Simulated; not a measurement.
A series of calculations on CH$_{2}$B$_{2}$F$_{2}$

Part 1: Relaxation

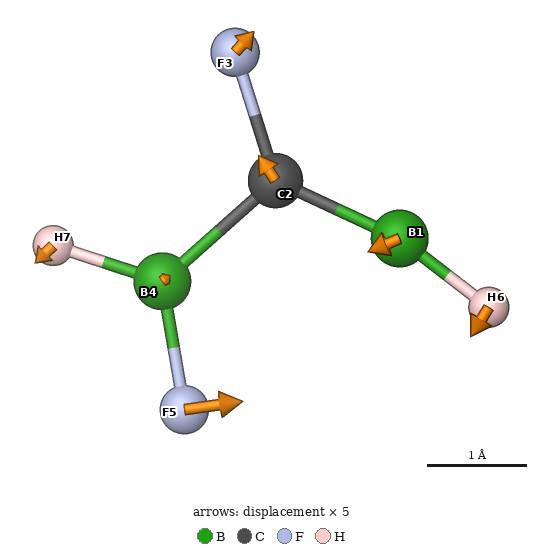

A relaxation of CH2B2F2. The starting structure is drawn; orange arrows show the displacements, magnified 5 times. The two geometries are superimposed by the best rigid fit.

A ball-and-stick model, seen face on.

The run was meant to prepare an end point of a later path (torsion) calculation, from a guessed geometry; whether the relaxed structure still is that end point isn't judged here.

The calculation used RKS PBE0/def2-SVP.

Input file:
```yaml
crystal:
  periodic: [false, false, false]
  atoms:
    - { symbol: B, position_ang: [0.67315, -0.25495, 1.27098] }
    - { symbol: C, position_ang: [-0.44595, -0.27555, 0.43847] }
    - { symbol: F, position_ang: [-1.72887, -0.69685, 0.63925] }
    - { symbol: B, position_ang: [-0.17851, 0.2908, -0.98052] }
    - { symbol: F, position_ang: [1.01346, 0.73398, -1.34364] }
    - { symbol: H, position_ang: [1.70436, -0.13653, 1.75088] }
    - { symbol: H, position_ang: [-1.03764, 0.33911, -1.77542] }
basis:
  gaussian: { orbitals: def2-SVP }
hamiltonian:
  xc: pbe0
relax:
  f_tol: 0.015
  max_steps: 40
```

Command:
```bash
dft run input.yaml --threads 1 --pin off --max-ram 2048MiB --backend cpu --events-out ev --progress --plain --runs-dir out
```

Question: Atoms of which element are displaced furthest, and by how much?

Answer: Fluorine: up to 0.12 Å, against 0.07 Å for boron.

Question: What happened in the run?

Answer: The largest move after the best rigid fit is that of F5, 0.12 Å. Largest moves by element: F 0.12 Å, B 0.07 Å, H 0.07 Å, C 0.06 Å. Some distances before and after: B1–H6 1.144 → 1.187 Å, B4–H7 1.171 → 1.210 Å, C2–F3 1.365 → 1.337 Å, B4–F5 1.323 → 1.339 Å. Among the angles between lasting bonds that change: B1–C2–B4 113.7° → 107.8°, F3–C2–B4 114.2° → 119.5°, C2–B1–H6 167.3° → 170.4°. The energy falls by 2.04 kcal/mol in 8 accepted moves (9 points after the start). Largest force component: 1.4 eV/Å at the start, 0.0041 eV/Å at the end. The line search rejected the trial step at point 4 of the run, counted from 0. The run took about 30 core-seconds on a shared host.

Part 2: Relaxation

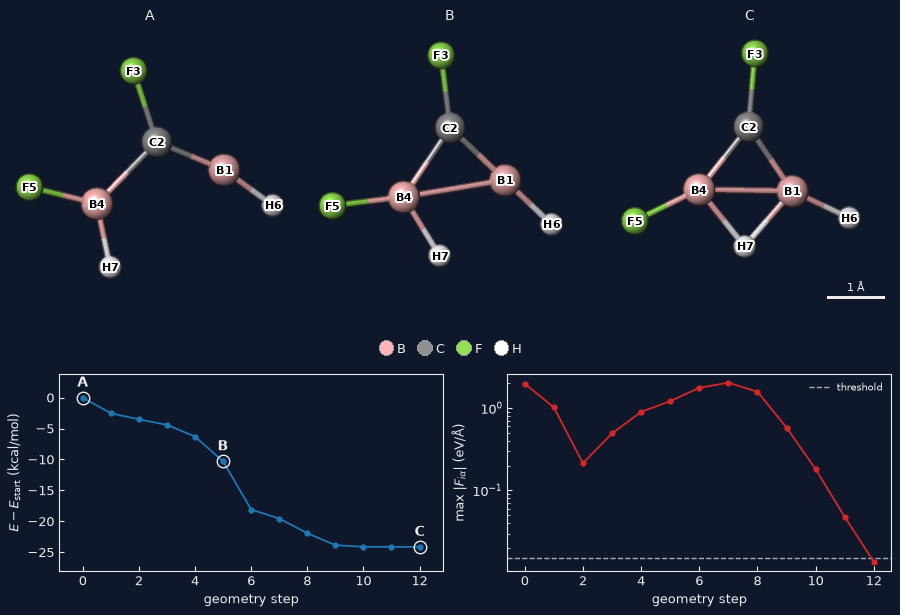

Frames of a relaxation of CH$_{2}$B$_{2}$F$_{2}$, marked on the history of the run. The picture is a ball-and-stick view, seen at a tilt.

The run was meant to prepare an end point of a later path (torsion) calculation, from a guessed geometry; whether the relaxed structure still is that end point isn't judged here.

Computed with RKS PBE0/def2-SVP. Set-up: no spin polarisation; force threshold 0.015 eV/Å; at most 40 steps.

**Describe the path.**

The energy falls by 24.1 kcal/mol in 12 geometry steps. Largest force component: 2 eV/Å at the start, 0.014 eV/Å at the end. H7 moves most after the best rigid fit: 0.74 Å. By element the largest moves are H 0.74 Å, B 0.70 Å, F 0.61 Å, C 0.32 Å. Some distances before and after: B1–H7 2.722 → 1.312 Å, B1–B4 2.468 → 1.774 Å, B4–H7 1.171 → 1.365 Å, C2–B4 1.551 → 1.437 Å. New bonds form: B1–H7 (2.72 → 1.31 Å). Bond angles that change, for instance: B1–C2–B4 113.7° → 75.9°, C2–B4–F5 121.9° → 153.8°, F3–C2–B4 114.2° → 144.2°. From step 0 to 5: H7 moves most (0.59 Å), energy −10.3 kcal/mol. From step 5 to 12: B1 moves most (0.31 Å), energy −13.8 kcal/mol.

Part 3: Path

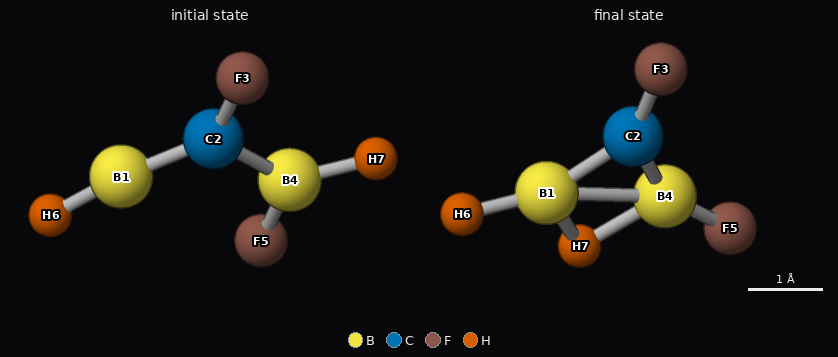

The two relaxed end points of a path for CH$_{2}$B$_{2}$F$_{2}$. Style: ball-and-stick. Shown from a free direction.

Level of theory: RKS PBE0/def2-SVP.

Run with 7 movable images; climbing image; force threshold 0.05 eV/Å; iteration limit 60.

Start:
```xyz
7

B     0.6634   -0.2349    1.2017
C    -0.5077   -0.2879    0.4310
F    -1.7463   -0.7164    0.6930
B    -0.1804    0.2832   -0.9604
F     1.0580    0.7150   -1.2313
H     1.7375   -0.1111    1.6910
H    -1.0244    0.3521   -1.8250
```

End:
```xyz
7

B     0.5724   -0.0884    0.7101
C    -0.8000   -0.3256    0.3095
F    -1.9194   -0.8023    0.7981
B    -0.1870    0.2452   -0.8585
F    -0.1887    0.6746   -2.1072
H     1.4438   -0.1343    1.5306
H     1.0789    0.4308   -0.3826
```

### What barrier does the band find between them, and by what path?

Forward barrier 0.68 eV, backward barrier 1.65 eV, with image 3 at the top; the reaction energy is −0.97 eV. Forming: B1–H7 (3.51 → 3.39 at the top → 1.31 Å). The band converged in 12 iterations, with a climbing image at the top. At the top, the vibrational analysis gives one imaginary mode (240i cm⁻¹), as a transition state must have.

Energies of the converged images:

```
image  path (Å)  E (eV)
    0      0.00   0.000
    1      0.74   0.102
    2      1.48   0.430
    3      2.23   0.681
    4      2.85   0.487
    5      3.48   0.161
    6      4.11  -0.063
    7      4.73  -0.413
    8      5.36  -0.967
```

The geometry at the top of the path:

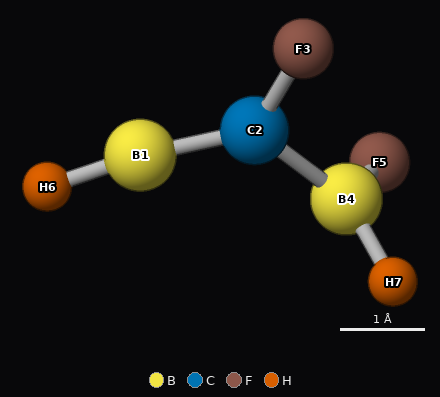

The run took about 4 core-minutes on a shared host.
